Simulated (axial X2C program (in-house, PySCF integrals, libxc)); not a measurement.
# All-electron X2C curves of NaN

What are the state, bond length, wavenumber and bond energy of NaN, and what does spin–orbit coupling change?

The runs use an in-house X2C program for linear molecules on PySCF integrals; all-electron X2C, Na dyall-cv3z, N dyall-av3z.

All values are calculated.

### Step 1. The job

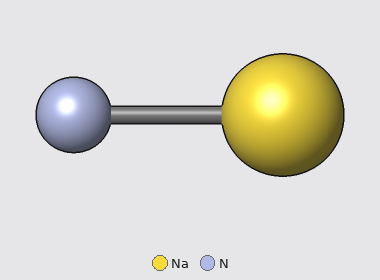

The two atoms at 2.200 Å (sodium yellow, nitrogen light blue).

File task.json:

```json
{"zs": [11, 7], "q": 0, "bas": ["dyall-cv3z", "dyall-av3z"], "levels": ["PBE0", "HF", "r2SCAN0"], "cc": true, "r0": 2.2, "thr": -2.0, "nmax": 90, "npts": 10, "nst": 2, "ntry": 6}
```

Keys: zs atomic numbers; q charge; bas basis sets; levels methods (HF also brings MP2); cc coupled cluster on or off; r0 starting distance in Å; thr threshold in hartree for freezing inner shells (an s shell follows its p shell); nmax most natural virtual spinors; npts points asked for on the curve; nst determinants followed; ntry starts of the search.

Command:

```console
python so2c.py task.json out
```

Spin-free means the one-electron spin-free X2C Hamiltonian; two-component (2c) means X2C with spin–orbit coupling and atomic mean-field two-electron Coulomb and Gaunt terms. Basis: Na dyall-cv3z contracted to [9s8p5d2f], N dyall-av3z contracted to [7s7p3d2f]; Gaussian nuclei, density fitting. Masses: Na 22.990 u, N 14.003 u.

Notation: σ, π±, δ± give the projection m of an orbital's angular momentum (0, ±1, ±2), α and β its spin, Λ and M_S the sums; ω is the projection of a spinor's total angular momentum and Ω the sum. Logs are in hartree.

The results follow Hamiltonian by Hamiltonian and level by level.

### Step 2. State search with PBE0

Determinants are compared with PBE0 at 2.200 Å.

Spin-free determinants:

| ΔE (eV) | state | open shells |
| --- | --- | --- |
| 0.00 | M_S = 1, Λ = 0 | beyond closed shells: π+α, π-α |
| 0.66 | M_S = 1, Λ = 1 | beyond closed shells: σα, π+α, π+β, π-α |
| 1.16 | M_S = 0, Λ = 1 | beyond closed shells: σβ, π+α, π+β, π-α |
| 1.60 | M_S = 2, Λ = 0 | beyond closed shells: 2 × σα, π+α, π-α |
| 1.60 | M_S = 0, Λ = 2 | beyond closed shells: π+α, π+β |
| 1.60 | M_S = 0, Λ = 0 | beyond closed shells: π+β, π-α |
| 2.79 | M_S = 0, Λ = 0 | beyond closed shells: 2 × σβ, π+α, π-α |

Two-component determinants:

```
ΔE (eV)  state                                  open shells
   0.00  Ω = 1      excess of +ω over −ω: ω = -1/2, ω = 3/2
   0.66  Ω = 2       excess of +ω over −ω: ω = 1/2, ω = 3/2
   1.17  Ω = 1            excess of +ω over −ω: 2 × ω = 1/2
   1.60  Ω = 0                                 closed shell
   1.61  Ω = 0                                 closed shell
   2.79  Ω = 0  excess of +ω over −ω: 3 × ω = 1/2, ω = -3/2
   3.31  Ω = 3            excess of +ω over −ω: 2 × ω = 3/2
```

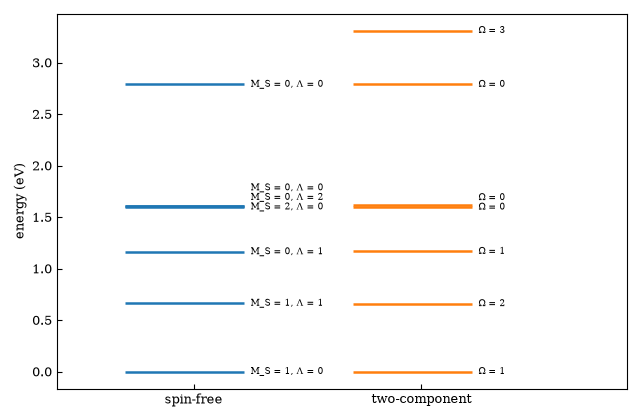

The determinants found, each set from its own lowest.

### Step 3. PBE0, spin-free

State followed: M_S = 1, Λ = 0 (beyond closed shells: π+α, π-α). The scan is laid around 2.244 Å, a first estimate of the minimum, and this SCF restarts from the orbitals of the search.

Output at 2.244 Å:

```text
spin-free X2C-1e  PBE0
basis functions 129  fitting functions 614  grid points 4362
iter        total energy     max residual
   1       -216.537243880     6.28e-01
   2       -217.007469224     1.64e-02
   3       -216.991719736     3.47e-02
   4       -217.012031752     4.52e-03
   5       -217.012266631     5.60e-04
   6       -217.012270812     4.21e-04
   7       -217.012273697     2.04e-04
   8       -217.012275434     7.24e-05
   9       -217.012275712     1.22e-05
  10       -217.012275716     1.91e-06
  11       -217.012275716     2.81e-07
converged
one-electron -339.36298345  Coulomb 125.35433930  exact exchange -5.15461364  xc functional -16.00705947  nuclear repulsion 18.15804155
```

Along the bond, energies from the lowest point:

| R (Å) | E (eV) | μ (D) | HOMO (eV) | LUMO (eV) | iterations |
| --- | --- | --- | --- | --- | --- |
| 1.952 | 0.3114 | -6.30 | -4.09 | -1.42 | 13 |
| 2.042 | 0.1262 | -6.45 | -4.09 | -1.47 | 12 |
| 2.109 | 0.0485 | -6.52 | -4.08 | -1.51 | 12 |
| 2.177 | 0.0097 | -6.57 | -4.06 | -1.55 | 12 |
| 2.244 | 0.0000 | -6.58 | -4.05 | -1.59 | 11 |
| 2.322 | 0.0157 | -6.55 | -4.03 | -1.64 | 11 |
| 2.401 | 0.0516 | -6.48 | -4.01 | -1.68 | 11 |
| 2.502 | 0.1165 | -6.33 | -3.98 | -1.73 | 11 |
| 2.626 | 0.2103 | -6.09 | -3.97 | -1.78 | 11 |
| 2.805 | 0.3525 | -5.66 | -3.95 | -1.84 | 12 |

Dipoles are positive if N is the positive end.

Outer orbitals at the reference distance:

| symmetry | occupied | ε (eV) | atomic character |
| --- | --- | --- | --- |
| π-β | yes | -31.97 | 100% Na p |
| π+β | yes | -31.97 | 100% Na p |
| π-α | yes | -31.95 | 100% Na p |
| π+α | yes | -31.95 | 100% Na p |
| σβ | yes | -31.88 | 99% Na p |
| σα | yes | -31.88 | 99% Na p |
| σα | yes | -18.99 | 89% N s, 5% Na p, 4% Na d |
| σβ | yes | -14.78 | 87% N s, 6% Na p, 4% Na d |
| π-α | yes | -6.83 | 96% N p, 2% Na d |
| π+α | yes | -6.83 | 96% N p, 2% Na d |
| σα | yes | -5.85 | 91% N p, 5% Na s, 2% Na p |
| σβ | yes | -4.05 | 76% N p, 20% Na s |
| σβ | no | -1.59 | 53% Na s, 26% Na p, 18% N p |
| σα | no | -1.36 | 71% Na s, 18% Na p, 7% N p |
| π+β | no | -0.64 | 52% N p, 48% Na p |
| π-β | no | -0.64 | 52% N p, 48% Na p |

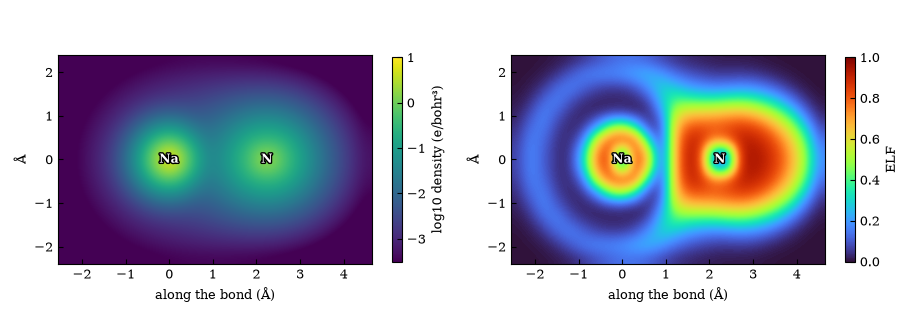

PBE0 fields in a plane through the axis, from a grid of 0.3 Å; Na lies at z = 0 and N at z = 2.244 Å; the ELF is damped to zero where the density is low.

Re = 2.237 Å, ωe = 392 cm⁻¹, ωexe = 4.51 cm⁻¹, Be = 0.3871 cm⁻¹, De = 1.09 eV, μ = -6.58 D.

### Step 4. HF, spin-free

The SCF at the reference distance of 2.244 Å:

```text
spin-free X2C-1e  HF
basis functions 129  fitting functions 614  grid points 4362
iter        total energy     max residual
   1       -216.469057174     4.02e-02
   2       -216.478842788     9.19e-03
   3       -216.480268066     5.36e-03
   4       -216.480971364     3.74e-03
   5       -216.481429626     3.16e-03
   6       -216.481855441     2.72e-03
   7       -216.482196753     2.79e-03
   8       -216.482482838     2.83e-03
   9       -216.482431684     2.60e-03
  10       -216.482380616     2.53e-03
  11       -216.482324098     2.47e-03
  12       -216.482218241     2.40e-03
  13       -216.482125146     2.37e-03
  14       -216.481947459     2.30e-03
  15       -216.481840704     2.24e-03
  16       -216.481365348     2.84e-03
  17       -216.481132111     2.66e-03
  18       -216.480836084     2.73e-03
  19       -216.479597759     4.72e-03
  20       -216.479680127     3.44e-03
  21       -216.478843590     4.96e-03
  22       -216.478914452     4.10e-03
  23       -216.478792944     4.22e-03
  24       -216.478844947     3.91e-03
  25       -216.478703518     4.26e-03
  26       -216.478630691     4.24e-03
  27       -216.478793661     3.78e-03
  28       -216.479298702     2.55e-03
  29       -216.480545329     2.36e-03
  30       -216.481033183     2.10e-03
  31       -216.481230471     2.09e-03
  32       -216.481129118     2.26e-03
  33       -216.481952808     2.29e-03
  34       -216.481370949     3.19e-03
  35       -216.481691931     2.35e-03
  36       -216.481839892     2.39e-03
  37       -216.481984028     2.41e-03
  38       -216.482196220     2.41e-03
  39       -216.480619661     5.27e-03
  40       -216.479957663     4.46e-03
  41       -216.480759163     2.10e-03
  42       -216.480567881     2.39e-03
  43       -216.481309423     2.30e-03
  44       -216.481836426     2.41e-03
  45       -216.482445577     2.76e-03
  46       -216.483071990     3.39e-03
  47       -216.483944714     4.75e-03
  48       -216.482402060     5.33e-03
  49       -216.480473907     6.76e-03
  50       -216.478175591     8.00e-03
  51       -216.478309008     5.59e-03
  52       -216.479633031     2.23e-03
  53       -216.481187028     3.08e-03
  54       -216.482366012     3.62e-03
  55       -216.483153657     3.76e-03
  56       -216.483226232     3.29e-03
  57       -216.483042382     3.29e-03
  58       -216.483226280     3.21e-03
  59       -216.481714209     5.64e-03
  60       -216.478080199     9.86e-03
  61       -216.480527567     2.22e-03
  62       -216.480239687     2.63e-03
  63       -216.479341225     4.16e-03
  64       -216.481808321     4.51e-03
  65       -216.481880760     2.86e-03
  66       -216.483239393     3.91e-03
  67       -216.484003490     4.06e-03
  68       -216.484708116     4.92e-03
  69       -216.483281693     5.47e-03
  70       -216.480249061     8.54e-03
  71       -216.481080571     3.96e-03
  72       -216.481505885     2.36e-03
  73       -216.479730959     5.78e-03
  74       -216.479657252     3.99e-03
  75       -216.479764098     2.49e-03
  76       -216.481573547     3.25e-03
  77       -216.482706532     3.19e-03
  78       -216.482369284     2.55e-03
  79       -216.483357764     4.39e-03
  80       -216.483060533     3.89e-03
NOT converged
one-electron -339.29990962  Coulomb 125.33389281  exact exchange -20.67508527  xc functional 0.00000000  nuclear repulsion 18.15804155
```

No constants are quoted: only 5 points converged.

### Step 5. r2SCAN0, spin-free

The SCF at the reference distance of 2.244 Å:

```text
spin-free X2C-1e  r2SCAN0
basis functions 129  fitting functions 614  grid points 4362
iter        total energy     max residual
   1       -217.101536370     1.30e-02
   2       -217.102608671     3.65e-03
   3       -217.102550533     4.25e-03
   4       -217.102787327     1.24e-03
   5       -217.102807611     8.70e-04
   6       -217.102832285     4.94e-04
   7       -217.102849230     1.50e-04
   8       -217.102850257     2.26e-05
   9       -217.102850295     3.79e-06
  10       -217.102850297     1.37e-06
converged
one-electron -339.42430903  Coulomb 125.43881543  exact exchange -5.16193644  xc functional -16.11346180  nuclear repulsion 18.15804155
```

Re = 2.253 Å, ωe = 367 cm⁻¹, ωexe = 4.96 cm⁻¹, Be = 0.3816 cm⁻¹, De = 0.885 eV, μ = -6.42 D.

### Step 6. Correlated methods, spin-free

Correlated methods: 14 electrons correlated (frozen shells, counted by type: Na 1 s; N 1 s), 220 virtual spinors in MP2.

MP2: No constants are quoted: the scan has only 5 points.

### Step 7. A higher determinant, spin-free

State: M_S = 1, Λ = 1 (beyond closed shells: σα, π+α, π+β, π-α).

Output at the reference distance:

```text
spin-free X2C-1e  PBE0
basis functions 129  fitting functions 614  grid points 4362
iter        total energy     max residual
   1       -216.533343010     6.09e-01
   2       -216.983259146     1.76e-02
   3       -216.979145520     2.83e-02
   4       -216.986421290     3.11e-03
   5       -216.986515459     4.47e-04
   6       -216.986517921     5.24e-05
   7       -216.986517975     1.60e-05
   8       -216.986517979     5.53e-06
   9       -216.986517980     1.49e-06
converged
one-electron -339.15816143  Coulomb 125.16166682  exact exchange -5.15321089  xc functional -15.99485402  nuclear repulsion 18.15804155
```

```
R (Å)  E above the lowest PBE0 point (eV)
1.952                               0.686
2.042                               0.622
2.109                               0.622
2.177                               0.651
2.244                               0.701
2.322                               0.780
2.401                               0.873
2.502                               1.007
2.626                               1.180
```

Re = 2.076 Å, ωe = 480 cm⁻¹, Be = 0.4495 cm⁻¹, μ = -7.90 D. Te = 0.62 eV.

(Part 1 of 2 ends here.)

Cost: 11 timed runs behind this (inputs of 2 atoms) took 3 to 15 s of wall time each (median 7.8 s), on one thread of Arm Neoverse N1. The hosts were shared with other jobs.
